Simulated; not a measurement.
# Tunnelling through a barrier: CuAu/LiH/CuAu

Runs of a CuAu/LiH/CuAu, by PBE; each point is a run of its own. The parts are CuAu L1_0 (001), LiH rock salt (001) and CuAu L1_0 (001). Spin–orbit coupling is left out. Both spins are treated alike. The vertical scale is logarithmic.

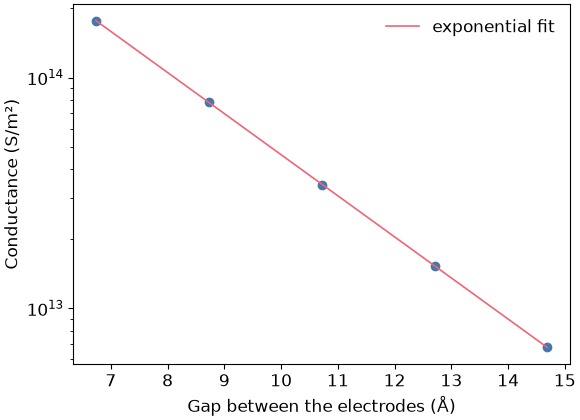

The conductance falls by a factor e for every 2.44 Å, which is a decay of β = 0.41 per Å.

| Gap between the electrodes (Å) | Conductance (S/m²) |
| --- | --- |
| 6.74 | 1.77 × 10¹⁴ |
| 8.73 | 7.82 × 10¹³ |
| 10.72 | 3.43 × 10¹³ |
| 12.7 | 1.52 × 10¹³ |
| 14.69 | 6.80 × 10¹² |

Values given without a source come from calculations.

Measured cost of this study's runs, whether or not they are used above (SCF and transmission, PBE, k-mesh 10×10×1, cutoff 420 eV), all on 4 threads of Arm Neoverse V1, shared host:

| formula | atoms | wall time |
| --- | --- | --- |
| LiCu8HAu7 | 34 | 8.9 min |
| Li3Cu16H3Au14 | 36 | 15 min |
| Li2Cu8H2Au7 | 38 | 9.8 min |
| Li5Cu16H5Au14 | 40 | 17 min |
| Li3Cu8H3Au7 | 42 | 22 min |
